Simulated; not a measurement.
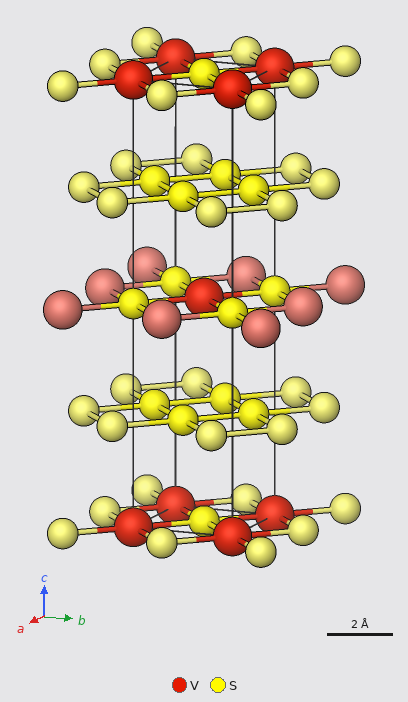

*The structure (ball-and-stick view of the cell 2 times as large as that of the calculation, set on its symmetry axes, seen slightly off an axis; neighbours outside the cell are drawn fainter).*

Near neighbours in the crystal (not all of them lie inside the picture): V has 4 S at 2.38 Å; S has 4 V at 2.38 Å; S has 4 S at 2.38 Å.

# Single-point calculation of VS3

- system: VS3 (I4/mmm, 4 atoms in the cell)
- method: DFT, PBE, plane waves, PAW

The structure was built on a prototype by a generator; it need not be a known phase. The run did not end well.

Input file
```yaml
crystal:
  lattice:
    - [-1.6819209416, 1.6819209416, 7.1627810771]
    - [1.6819209416, -1.6819209416, 7.1627810771]
    - [1.6819209416, 1.6819209416, -7.1627810771]
  atoms:
    - { symbol: V, position: [0.0, 0.0, 0.0], spin: 2.23 }
    - { symbol: S, position: [0.5, 0.5, 0.0] }
    - { symbol: S, position: [0.25, 0.75, 0.5] }
    - { symbol: S, position: [0.75, 0.25, 0.5] }
basis:
  ecutwfc: 420
kpoints:
  mp_grid: { grid: [20, 20, 20] }
hamiltonian:
  xc: pbe
scf:
  occupations: { method: gaussian, width: 0.1 }
  mixing: { algorithm: anderson, beta: 0.05, ndim: 4 }
output:
  forces: true
  eigenvalues: true
  stress: true
magnetization:
  spin_polarized: true
```

Machine: 1 thread of Arm Neoverse N1, 24 GiB of memory available, shared host.

Command:
```bash
dft run input.yaml --threads 1 --pin off --max-ram 2560MiB --backend cpu --events-out ev --progress --plain --runs-dir out
```

Output
```
basis.fft_grid_basis auto: the FFT boxes are laid along the combinations [[1, 0, 1], [0, 1, 1], [0, 0, 1]] of the cell's own vectors, 3.364, 3.364 and 7.547 Å long. The dense box has 24×24×54 points. Along the cell's own vectors, as sized, it would have 54×54×54, 5.06 times as many. Of the 16 symmetry operations that the crystal satisfies within crystal.symmetry.tolerance (time reversal apart; of a slab, those that keep its plane) the dense box along the cell's own vectors carries 16, and the one as laid loses 12 of those. basis.fft_grid_basis: typed keeps the cell's own vectors: state it where this run's energies or levels are differenced outside the engine with another run's, or held beside a run that keeps those vectors.
Engine: dft, aarch64-unknown-linux-gnu
Pseudopotentials: kind: paw
Pseudopotential: V, paw, valence charge 13, recommended cutoff 420 eV (normal), V.paw
Pseudopotential: S, paw, valence charge 6, recommended cutoff 420 eV (normal), S.paw
Functional definition: PBE
  parameter kappa = 0.804
  parameter beta = 0.06672455060314922
  exchange = pbe_x(kappa = kappa, mu = beta*pi^2/3)
  correlation = pbe_c(beta = beta)
Crystal: 4 atoms, lattice volume = 81.050 Å³
Basis set: ecut = 420 eV, 1571 PW (Γ), FFT grids on a1+a3, a2+a3, a3, exchange–correlation on 48×48×108 points (8 copies of the dense FFT grid, shifted against one another)
Bands: 21, of which v1, the nominal top of the filled ones, is band 16 counted from 1 (15 counted from 0)
Symmetry: 16 space group operations
Space group: I4/mmm (ITA 139), of the structure as read, at distance tolerance 4.3e-5 Å
Magnetic group: BNS 139.531 (UNI 1191), of the structure as read, at distance tolerance 4.3e-5 Å
k-points: 641 of 8000
Non-local potential: V, projectors of the file, l = 0: 3, l = 1: 2, l = 2: 3, l = 3: 1
Non-local potential: S, projectors of the file, l = 0: 2, l = 1: 2, l = 2: 2
PAW form: soft (Blöchl's): semilocal exchange-correlation on the pseudo side does not see the compensation charge
PAW one-centre angular grid: V, 590 points (default); XC on 64 Gauss nodes
PAW one-centre angular grid: S, 110 points (default); XC on 64 Gauss nodes
Starting moments: Σ|m| = 2.23 μB on 1 of 4 sites
Initial wavefunctions: pseudopotential atomic-orbital guess
Functional: x = pbe(κ = 0.804, μ = 0.2195149727645171), c = pbe(β = 0.06672455060314922)
SCF iter   1: F=—  HF=-5618.339489 eV  |F-HF|=—  |Δ(HF+E_count)|=         —  Δρ=7.81e-2 (↑7.81e-2 ↓2.56e-2)  dr2=2.10e1  dr2_m=1.25e0  M=3.468 μB ∫|m|=3.479 μB  β_m=0.09  ethr=3.10e-3  ⟨swp⟩=5.1  Hψ=122840  notcnv=0
Mixer restart at iter 1: flushing history
preconditioner: auto → Kerker (q_TF=auto, 2.324 Å⁻¹)  [metal: Δε(μ)=0.001 eV  Ē_g=8.073 eV  σ=0.100 eV  W_gap=0.01  n_scr=20 (ndim 4)  ℏωp=19.8 eV  f_vac=0.000  D(μ)=4.10/eV (n_scr^D=42)]
spin=Collinear: Kerker preconditioning applied to the charge; magnetization (m = ρ↑ − ρ↓) channel mixes plain (no charge-response kernel on spin).
SCF iter   2: F=—  HF=-5618.467997 eV  |F-HF|=—  |Δ(HF+E_count)|=   1.29e-1  Δρ=6.90e-2 (↑6.90e-2 ↓2.38e-2)  dr2=1.87e1  dr2_m=9.29e-1  M=3.414 μB ∫|m|=3.433 μB  β_m=0.19  ethr=3.10e-3  ⟨swp⟩=1.7  Hψ=40337  notcnv=0  defer=158  κ⁻¹=1.0e0(r=1)
SCF iter   3: F=—  HF=-5618.715705 eV  |F-HF|=—  |Δ(HF+E_count)|=   2.48e-1  Δρ=4.23e-2 (↑4.23e-2 ↓2.15e-2)  dr2=2.20e0  dr2_m=5.83e-1  M=2.852 μB ∫|m|=2.966 μB  β_m=0.20  ethr=3.10e-3  ⟨swp⟩=3.9  Hψ=70509  notcnv=0  defer=1103  κ⁻¹=8.6e-6(r=2)
SCF iter   4: F=—  HF=-5618.397404 eV  |F-HF|=—  |Δ(HF+E_count)|=   3.18e-1  Δρ=2.41e-2 (↑2.41e-2 ↓1.25e-2)  dr2=1.06e0  dr2_m=5.90e-2  M=2.674 μB ∫|m|=2.834 μB  β_m=0.20  ethr=3.10e-3  ⟨swp⟩=2.2  Hψ=42509  notcnv=0  defer=779  κ⁻¹=1.6e-6(r=3)
SCF iter   5: F=—  HF=-5618.123118 eV  |F-HF|=—  |Δ(HF+E_count)|=   2.74e-1  Δρ=1.98e-2 (↑9.84e-3 ↓1.98e-2)  dr2=5.67e-1  dr2_m=3.99e-2  M=2.570 μB ∫|m|=2.750 μB  β_m=0.20  ethr=3.10e-3  ⟨swp⟩=2.0  Hψ=35664  notcnv=0  defer=781  κ⁻¹=7.4e-5(r=3)
SCF iter   6: F=—  HF=-5618.180780 eV  |F-HF|=—  |Δ(HF+E_count)|=   5.77e-2  Δρ=7.68e-3 (↑6.34e-3 ↓7.68e-3)  dr2=1.03e-1  dr2_m=1.58e-2  M=2.546 μB ∫|m|=2.738 μB  β_m=0.20  ethr=1.83e-3  ⟨swp⟩=2.2  Hψ=59176  notcnv=0  defer=780  κ⁻¹=1.9e-3(r=3)
SCF iter   7: F=—  HF=-5618.119328 eV  |F-HF|=—  |Δ(HF+E_count)|=         —  Δρ=5.46e-3 (↑5.21e-3 ↓5.46e-3)  dr2=1.44e-1  dr2_m=6.06e-3  M=2.611 μB ∫|m|=2.789 μB  β_m=0.20  ethr=3.31e-4  ⟨swp⟩=2.1  Hψ=37746  notcnv=0  defer=791
Mixer restart at iter 7: flushing history
SCF iter   8: F=—  HF=-5618.124771 eV  |F-HF|=—  |Δ(HF+E_count)|=   5.44e-3  Δρ=5.10e-3 (↑4.67e-3 ↓5.10e-3)  dr2=1.25e-1  dr2_m=4.36e-3  M=2.615 μB ∫|m|=2.794 μB  β_m=0.20  ethr=3.31e-4  ⟨swp⟩=1.0  Hψ=27044  notcnv=0  defer=791  κ⁻¹=1.0e0(r=1)
SCF iter   9: F=—  HF=-5618.162229 eV  |F-HF|=—  |Δ(HF+E_count)|=   3.75e-2  Δρ=5.33e-3 (↑5.33e-3 ↓3.06e-3)  dr2=4.43e-2  dr2_m=5.45e-3  M=2.590 μB ∫|m|=2.783 μB  β_m=0.20  ethr=3.31e-4  ⟨swp⟩=2.2  Hψ=39084  notcnv=0  defer=791  κ⁻¹=3.2e-5(r=2)
SCF iter  10: F=—  HF=-5618.160092 eV  |F-HF|=—  |Δ(HF+E_count)|=   2.14e-3  Δρ=5.63e-3 (↑5.63e-3 ↓3.17e-3)  dr2=4.60e-2  dr2_m=6.66e-3  M=2.592 μB ∫|m|=2.786 μB  β_m=0.20  ethr=1.43e-4  ⟨swp⟩=1.0  Hψ=34129  notcnv=0  defer=776  κ⁻¹=1.9e-5(r=3)
SCF iter  11: F=—  HF=-5618.193303 eV  |F-HF|=—  |Δ(HF+E_count)|=   3.32e-2  Δρ=4.93e-3 (↑4.03e-3 ↓4.93e-3)  dr2=1.61e-2  dr2_m=1.05e-2  M=2.530 μB ∫|m|=2.720 μB  β_m=0.20  ethr=1.43e-4  ⟨swp⟩=2.0  Hψ=52249  notcnv=0  defer=786  κ⁻¹=1.8e-6(r=3)
SCF iter  12: F=—  HF=-5618.221670 eV  |F-HF|=—  |Δ(HF+E_count)|=   2.84e-2  Δρ=2.99e-3 (↑1.93e-3 ↓2.99e-3)  dr2=1.64e-2  dr2_m=2.16e-3  M=2.539 μB ∫|m|=2.729 μB  β_m=0.20  ethr=5.19e-5  ⟨swp⟩=2.5  Hψ=48968  notcnv=0  defer=788  κ⁻¹=3.5e-6(r=3)
SCF iter  13: F=—  HF=-5618.215502 eV  |F-HF|=—  |Δ(HF+E_count)|=   6.17e-3  Δρ=2.04e-3 (↑1.89e-3 ↓2.04e-3)  dr2=1.20e-2  dr2_m=2.22e-5  M=2.560 μB ∫|m|=2.748 μB  β_m=0.20  ethr=5.19e-5  ⟨swp⟩=1.1  Hψ=27032  notcnv=0  defer=790  κ⁻¹=6.2e-2(r=3)
SCF iter  14: F=—  HF=-5618.229665 eV  |F-HF|=—  |Δ(HF+E_count)|=   1.42e-2  Δρ=1.80e-3 (↑1.15e-3 ↓1.80e-3)  dr2=4.49e-3  dr2_m=4.15e-4  M=2.562 μB ∫|m|=2.753 μB  β_m=0.20  ethr=3.88e-5  ⟨swp⟩=2.7  Hψ=46799  notcnv=0  defer=790  κ⁻¹=6.4e-2(r=3)
SCF iter  15: F=—  HF=-5618.230497 eV  |F-HF|=—  |Δ(HF+E_count)|=   8.32e-4  Δρ=1.65e-3 (↑1.06e-3 ↓1.65e-3)  dr2=4.16e-3  dr2_m=2.89e-4  M=2.561 μB ∫|m|=2.752 μB  β_m=0.20  ethr=1.45e-5  ⟨swp⟩=1.0  Hψ=29976  notcnv=0  defer=790  κ⁻¹=7.1e-4(r=3)
SCF iter  16: F=—  HF=-5618.232513 eV  |F-HF|=—  |Δ(HF+E_count)|=   2.02e-3  Δρ=7.62e-4 (↑6.49e-4 ↓7.62e-4)  dr2=5.14e-4  dr2_m=2.90e-4  M=2.561 μB ∫|m|=2.761 μB  β_m=0.20  ethr=1.34e-5  ⟨swp⟩=2.0  Hψ=49972  notcnv=0  defer=790  κ⁻¹=8.8e-4(r=3)
SCF iter  17: F=—  HF=-5618.232629 eV  |F-HF|=—  |Δ(HF+E_count)|=   1.17e-4  Δρ=6.63e-4 (↑5.83e-4 ↓6.63e-4)  dr2=3.95e-4  dr2_m=2.28e-4  M=2.560 μB ∫|m|=2.759 μB  β_m=0.20  ethr=1.66e-6  ⟨swp⟩=1.0  Hψ=29646  notcnv=0  defer=790  κ⁻¹=1.6e-3(r=3)
SCF iter  18: F=—  HF=-5618.232950 eV  |F-HF|=—  |Δ(HF+E_count)|=   3.21e-4  Δρ=4.19e-4 (↑3.62e-4 ↓4.19e-4)  dr2=1.74e-4  dr2_m=8.07e-5  M=2.560 μB ∫|m|=2.758 μB  β_m=0.20  ethr=1.28e-6  ⟨swp⟩=2.1  Hψ=43058  notcnv=0  defer=790  κ⁻¹=1.3e-3(r=3)
SCF iter  19: F=—  HF=-5618.233104 eV  |F-HF|=—  |Δ(HF+E_count)|=   1.53e-4  Δρ=2.93e-4 (↑2.24e-4 ↓2.93e-4)  dr2=1.43e-4  dr2_m=1.31e-5  M=2.560 μB ∫|m|=2.756 μB  β_m=0.20  ethr=5.60e-7  ⟨swp⟩=2.2  Hψ=39916  notcnv=0  defer=790  κ⁻¹=6.2e-3(r=3)
SCF iter  20: F=—  HF=-5618.233116 eV  |F-HF|=—  |Δ(HF+E_count)|=   1.21e-5  Δρ=2.46e-4 (↑1.97e-4 ↓2.46e-4)  dr2=1.32e-4  dr2_m=6.30e-6  M=2.561 μB ∫|m|=2.756 μB  β_m=0.20  ethr=4.60e-7  ⟨swp⟩=1.0  Hψ=26947  notcnv=0  defer=790  κ⁻¹=1.8e-3(r=3)
SCF iter  21: F=—  HF=-5618.233142 eV  |F-HF|=—  |Δ(HF+E_count)|=   2.58e-5  Δρ=1.95e-4 (↑1.62e-4 ↓1.95e-4)  dr2=1.06e-4  dr2_m=2.58e-6  M=2.562 μB ∫|m|=2.756 μB  β_m=0.20  ethr=4.26e-7  ⟨swp⟩=1.0  Hψ=26931  notcnv=0  defer=790  κ⁻¹=3.6e-3(r=3)
SCF iter  22: F=—  HF=-5618.233193 eV  |F-HF|=—  |Δ(HF+E_count)|=   5.15e-5  Δρ=1.40e-4 (↑1.14e-4 ↓1.40e-4)  dr2=9.91e-5  dr2_m=5.61e-7  M=2.563 μB ∫|m|=2.756 μB  β_m=0.20  ethr=3.43e-7  ⟨swp⟩=1.0  Hψ=26940  notcnv=0  defer=790  κ⁻¹=2.0e-4(r=3)
SCF iter  23: F=—  HF=-5618.233193 eV  |F-HF|=—  |Δ(HF+E_count)|=   3.10e-7  Δρ=1.35e-4 (↑1.04e-4 ↓1.35e-4)  dr2=1.22e-4  dr2_m=1.40e-6  M=2.564 μB ∫|m|=2.757 μB  β_m=0.20  ethr=3.20e-7  ⟨swp⟩=1.0  Hψ=26930  notcnv=0  defer=790  κ⁻¹=3.3e-3(r=3)
SCF iter  24: F=—  HF=-5618.233214 eV  |F-HF|=—  |Δ(HF+E_count)|=   2.01e-5  Δρ=1.84e-4 (↑1.19e-4 ↓1.84e-4)  dr2=5.50e-5  dr2_m=9.68e-6  M=2.563 μB ∫|m|=2.756 μB  β_m=0.20  ethr=3.20e-7  ⟨swp⟩=1.5  Hψ=28466  notcnv=0  defer=790  κ⁻¹=3.9e-3(r=3)
SCF iter  25: F=—  HF=-5618.233214 eV  |F-HF|=—  |Δ(HF+E_count)|=   5.20e-7  Δρ=1.91e-4 (↑1.19e-4 ↓1.91e-4)  dr2=4.25e-5  dr2_m=1.21e-5  M=2.563 μB ∫|m|=2.755 μB  β_m=0.20  ethr=1.77e-7  ⟨swp⟩=1.0  Hψ=26962  notcnv=0  defer=790  κ⁻¹=5.2e-3(r=3)
```

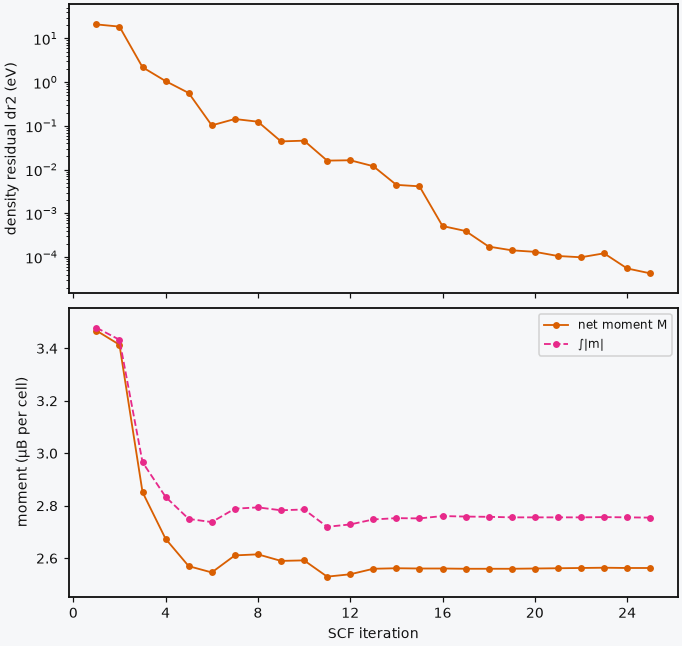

*Convergence of the self-consistent field: density residual dr2 and magnetic moment against the SCF iteration.*

The run ended after 25 iterations. The net moment goes from 3.5 to 2.6 μB per cell.

```
Error: SIGTERM received: cancelled by the caller after 25 completed SCF iterations
```

Outcome

- outcome: stopped at the time limit
- space group (tolerance 0.01 Å): I4/mmm (139)
- wall time: 6.7 min
- peak memory: 1.5 GiB

What went wrong

Settings chosen away from the usual ones: scf.mixing.algorithm set to anderson; scf.mixing.beta set to 0.05; scf.mixing.ndim set to 4. The run was cut off by its time limit, so the output is incomplete.
